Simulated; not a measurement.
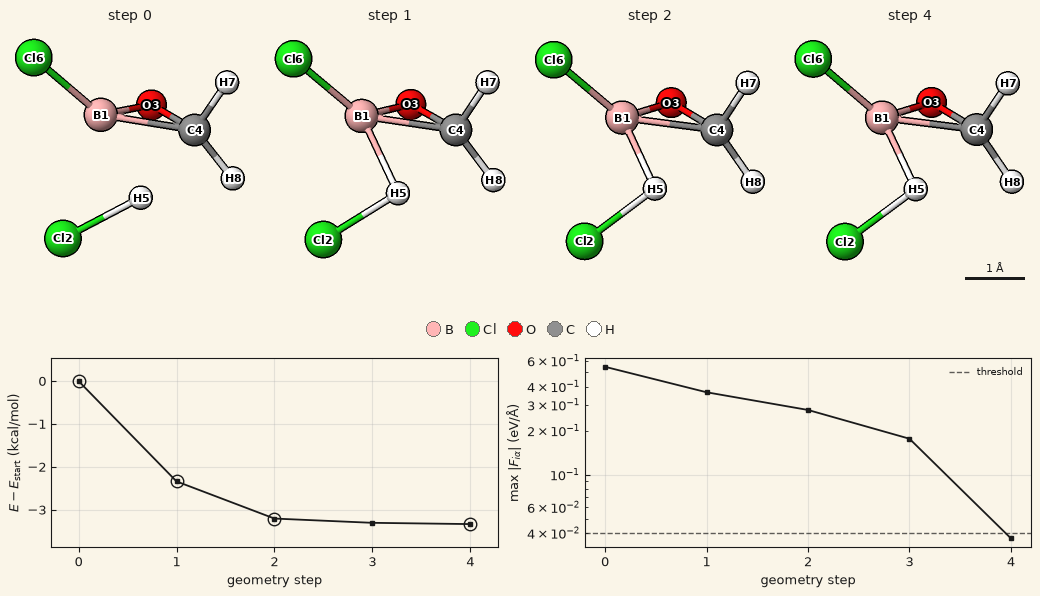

Frames of a constrained relaxation of CH3BCl2O, marked on the history of the run. Style: ball-and-stick. Shown face on.

The reaction that was planned forms Cl2–H5, B1–C4 and breaks B1–Cl2, C4–H5 (atoms numbered from 1 in input order).

All numbers below come from RKS PBE0-D4/def2-SVP. Set-up: held fixed: the distance between atoms 2 (Cl) and 5 (H), the distance between atoms 1 (B) and 4 (C), the distance between atoms 1 (B) and 2 (Cl), the distance between atoms 4 (C) and 5 (H), counting from 1; force threshold 0.04 eV/Å; at most 150 steps.

### Describe the path.

Over 4 geometry steps the energy falls by 3.33 kcal/mol. Largest force component left free by the constraints: 0.55 eV/Å at the start, 0.037 eV/Å at the end. The atom that moves furthest after the best rigid fit is H5 (0.17 Å). Largest moves by element: H 0.17 Å, C 0.07 Å, Cl 0.06 Å, B 0.06 Å, O 0.04 Å. Near-neighbour distances that change, for instance: B1–H5 1.716 → 1.507 Å, B1–Cl6 1.717 → 1.743 Å, B1–O3 1.332 → 1.348 Å, O3–C4 1.457 → 1.441 Å. Bond angles that change, for instance: O3–B1–Cl6 136.2° → 131.5°, O3–C4–H8 108.7° → 112.9°, B1–C4–H8 132.9° → 129.0°. From step 0 to 1: H5 moves most (0.09 Å), energy −2.34 kcal/mol. From step 1 to 2: H5 moves most (0.10 Å), energy −0.87 kcal/mol. From step 2 to 4: Cl6 moves most (0.02 Å), energy −0.13 kcal/mol.

The PBE0-D4/def2-SVP run behind this (8 atoms in its input) took 8 s of wall time on 4 threads of Arm Neoverse V2. The command was `dft run in.yaml --threads 4 --pin off --events-out ev --progress --plain --max-ram 9574MiB`. The host was shared, so the time is rough. The program was a development build.
